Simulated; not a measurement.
# Calculations on B$_{10}$P$_{11}$

## 1. Relaxation

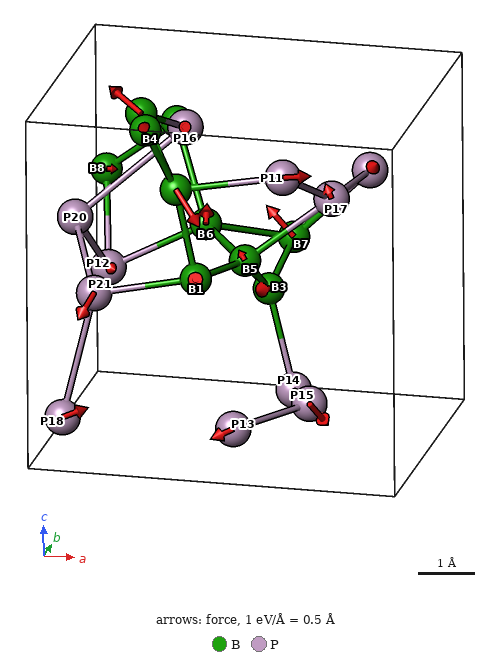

Starting geometry of an amorphous cell of composition B10P11 (coarse preliminary run) with the computed forces as red arrows. A ball-and-stick model of the cell of the calculation (origin shifted), seen slightly off an axis.

Case: the quenched liquid.

These are results of an electronic-structure code, DFT PBE, scalar-relativistic, plane waves, PAW, not measurements. Settings: plane-wave cutoff 420 eV; k-point mesh 2 × 2 × 2; occupations gaussian; smearing width 0.1 eV; mesh shifted by (0.5, 0.5, 0.5); no spin polarisation; cell and atoms relaxed; force threshold 0.04 eV/Å; at most 70 steps.

### Is this structure relaxed? If not, where do the atoms go?

It isn't relaxed: the largest force vector, on a B atom, is 1.91 eV/Å. The final displacements have little in common with the starting forces (cosine between the two patterns 0.30). The energy falls by 174 meV per atom in 33 accepted moves (42 points after the start). Largest force component left free by the constraints: 1.4 eV/Å at the start, 0.024 eV/Å at the end. The pressure goes from −1.66 to −0.02 GPa. The line search rejected the trial steps at points 5, 7, 15, 19, 23, 36, 38 of the run, counted from 0. The SCF was repeated twice at an unchanged geometry on a basis and grid sized afresh for the cell, which shifted the energy by 1.0 meV per atom at most. A B atom moves most relative to the cell: 1.84 Å roughly along [0 1 1]. Largest moves by element: B 1.84 Å, P 1.30 Å. The volume changes by −3.6 %, with a 6.738 → 6.560 Å (−2.6 %), b 6.605 → 6.399 Å (−3.1 %), c 6.544 → 6.808 Å (+4.0 %), α 92.0° → 82.9°, β 91.2° → 93.9°, γ 90.9° → 83.1°. Some distances before and after: B–B 3.673 → 1.921 Å, B–B 3.480 → 1.828 Å, B–B 1.805 → 3.140 Å, B–B 1.842 → 3.138 Å. New near contacts form: B–B (3.48 → 1.83 Å), B–P (2.64 → 1.95 Å), B–P (3.12 → 2.01 Å), P–P (3.53 → 2.58 Å). Near contacts open: B–B (1.84 → 3.14 Å). Among the angles between lasting bonds that change: B–B–B 58.1° → 122.0°, B–B–B 126.8° → 66.8°, B–B–P 112.0° → 57.4°.

Limits of the set-up: the k-point mesh may be coarse for a cell with partly filled bands; the periodic images lie only 6.5 Å apart, so the values are limited by the cell's size.

## 2. Dynamics

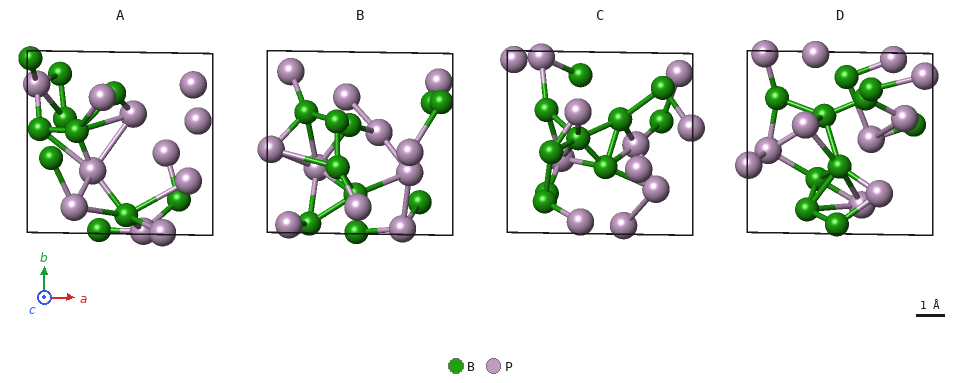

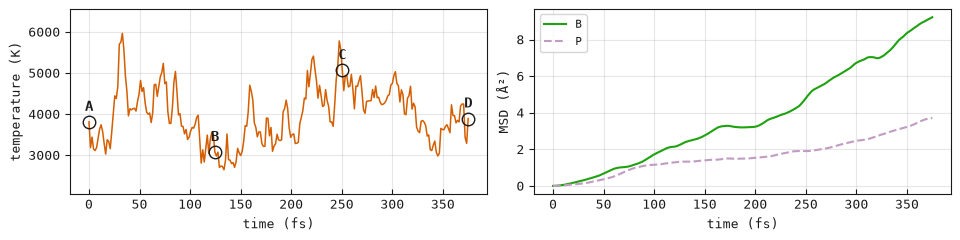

First-principles dynamics of an amorphous cell of composition B₁₀P₁₁ (21 atoms in the cell), 375 fs long. Frames (A at 0 fs, B at 124 fs, C at 250 fs, D at 375 fs) and the history of the run. Style: ball-and-stick. Shown: the simulation cell, along the c axis. Atoms that leave the cell re-enter on the other side. Bonds to atoms that aren't drawn are left out.

The calculation used an electronic-structure code, DFT PBE, scalar-relativistic, plane waves, PAW. Set-up: plane-wave cutoff 420 eV; k-point mesh 1 × 1 × 1; Fermi-Dirac smearing 0.345 eV; set temperature 4000 K; time step 1.5 fs.

**What happens in this trajectory?**

The mean temperature in the second half is 4178 K (standard deviation 581 K). The potential energy in the second half lies on average 137 meV per atom below the first frame. The mean pressure there is 6.8 GPa. In the second half of the run the atoms are, in the root-mean-square, this far from where they began (common drift taken out): B 2.44 Å, P 1.53 Å. That is a large part of the typical shortest distance between atoms in the first frame, about 1.8 Å and still growing: the atoms leave their places as in a liquid. Bond changes: 9 B–B bonds break between 40 fs and 370 fs; 25 B–P bonds break between 40 fs and 362 fs; 4 B–P contacts open and close in turn; one P–P contact opens and closes in turn; 21 B–P bonds form between 44 fs and 344 fs.

Limits of the set-up: the periodic images lie only 6.5 Å apart, so the values are limited by the cell's size.

## 3. Dynamics

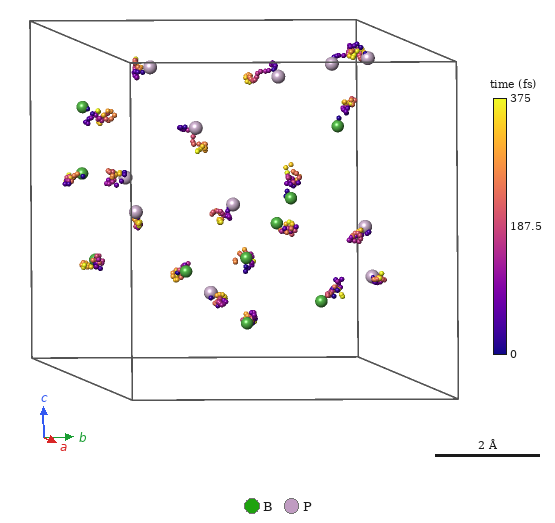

First-principles dynamics of an amorphous cell of composition B10P11 (21 atoms in the cell), 375 fs long. It starts from the last geometry of an earlier run, with fresh velocities. Dots mark each atom's position at evenly spaced times, coloured by time; spheres stand at the starting positions. Seen slightly off an axis in the simulation cell.

The calculation used DFT PBE, scalar-relativistic, plane waves, PAW. Settings: plane-wave cutoff 420 eV; k-point mesh 1 × 1 × 1; Fermi-Dirac smearing 0.05 eV; set temperature 300 K; time step 1.5 fs.

How do the atoms move?

Answer. Root-mean-square distances from the starting positions over the second half, with the common drift of all atoms taken out: P 0.45 Å, B 0.41 Å. Against the typical shortest distance between atoms in the first frame, about 1.9 Å these are large excursions, but over 375 fs one can't yet tell strong vibration from the start of diffusion. Bond changes: one B–B bond forms at about 268 fs; one B–P bond forms at about 282 fs; one P–P bond forms at about 375 fs.

Limits of the set-up: the periodic images lie only 6.5 Å apart, so the values are limited by the cell's size.

Wall-clock times with 21 atoms in the input: PBE cell relaxation, 1.8 min; PBE dynamics run (2 runs), 3 to 3.2 min each. They ran on 2 threads of Intel Xeon 6975P-C (Granite Rapids). Launch command: `dft run input.yaml --threads 2 --pin off --max-ram 5120MiB --backend cpu --events-out ev --progress --plain --runs-dir out`. This isn't a like-for-like benchmark. The hosts were shared with other jobs. The program was a development build.
